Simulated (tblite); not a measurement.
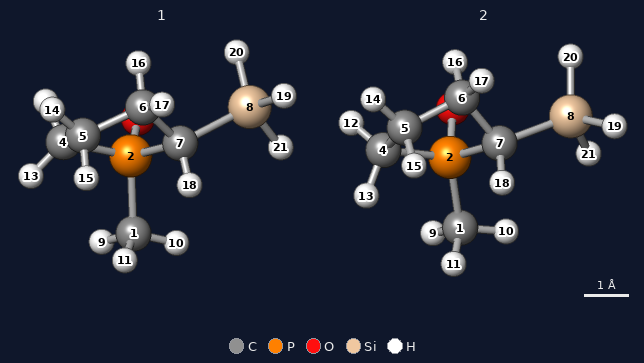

Two geometries of C$_{5}$H$_{13}$OPSi, drawn at one scale. One is the start of a relaxation, the other its converged end. The picture is a ball-and-stick view, seen from a free direction.

Computed with tblite 0.8.0, GFN2-xTB geometry optimisation, gas phase. 

> Which of the two is the end point?

Structure 1 is the relaxed one. The atom that moves furthest after the best rigid fit is an H atom (0.73 Å). Largest moves by element: H 0.73 Å, O 0.43 Å, C 0.29 Å, Si 0.25 Å, P 0.14 Å. Among the contacts that change: C–Si 1.840 → 1.898 Å, C–P 1.787 → 1.834 Å, C–H 1.135 → 1.090 Å, O–P 1.495 → 1.469 Å. Among the angles between lasting bonds that change: O–P–C 109.6° → 117.3°, P–C–H 112.4° → 106.0°, C–C–H 106.8° → 113.0°. Groups turn about C–P by about 25°, C–Si by about 25°, C–P by about 20°. After 109 geometry steps the energy has fallen by 0.469 eV.
